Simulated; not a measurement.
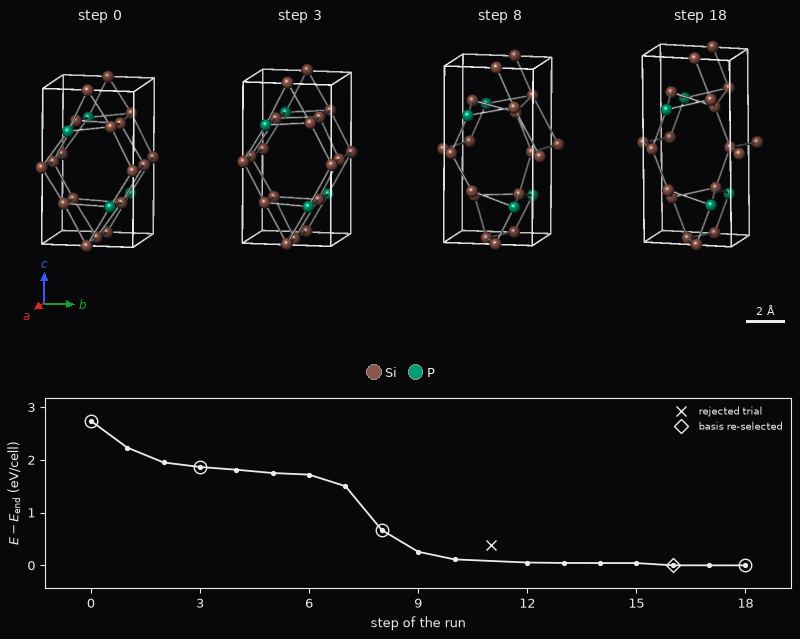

Frames of a relaxation of crystalline Si₅P (a generated structure, set up in P1) (coarse preliminary run), marked on the history of the run. Style: ball-and-stick. Shown: the cell of the calculation, reduced to other axes, slightly off an axis. Lengths and directions refer to the drawn axes.

These are results of DFT PBE, scalar-relativistic, plane waves, PAW, not measurements. Set-up: plane-wave cutoff 420 eV; k-point mesh 4 × 4 × 4; occupations gaussian; smearing width 0.2 eV; no spin polarisation; cell and atoms relaxed; force threshold 0.025 eV/Å; at most 60 steps.

Describe the path.

The run was cut off at its time limit before the relaxation converged, so the last structure is only a point on the way. The largest move relative to the cell is that of a Si atom, 0.56 Å roughly along −b. By element the largest moves are Si 0.56 Å, P 0.40 Å. The drawn cell changes as follows: a 4.987 → 4.591 Å (−7.9 %), b 4.999 → 4.790 Å (−4.2 %), c 8.431 → 10.102 Å (+19.8 %), α 90.2° → 92.0°, β 91.5° → 90.0°, γ 91.1° → 90.0°; the volume changes by +5.7 %. Some distances before and after: Si–Si 2.267 → 3.338 Å, P–Si 2.341 → 3.230 Å, Si–Si 2.318 → 3.181 Å, Si–Si 2.575 → 3.339 Å. Bond angles that change, for instance: Si–Si–Si 176.0° → 133.3°, Si–Si–Si 174.7° → 133.3°, Si–Si–Si 176.1° → 143.0°. The space group (tolerance 0.01 Å) goes from P1 (No. 1) to Pm (No. 6). After 16 accepted moves (18 points after the start) the energy has fallen by 2.741 eV per cell of the calculation. The largest force component goes from 1.9 to 0.0038 eV/Å. Pressure: 4.09 GPa at the start and 0.02 GPa at the end. The line search rejected the trial step at point 11 of the run. At 1 point the geometry stayed and the basis and grid were re-selected for the new cell (energy shift of 42.3 meV per cell of the calculation at most each time). Cost: 9.6 min on 1 thread of Intel(R) Xeon(R) Processor @ 2.70GHz, on a shared host, peak memory 0.56 GiB. From step 0 to 3: a Si atom moves most (0.26 Å), volume +1.8 %, energy −0.875 eV per cell of the calculation. From step 3 to 8: a Si atom moves most (0.51 Å), volume +2.4 %, energy −1.196 eV per cell of the calculation. From step 8 to 18: a Si atom moves most (0.28 Å), volume +1.4 %, energy −0.670 eV per cell of the calculation.
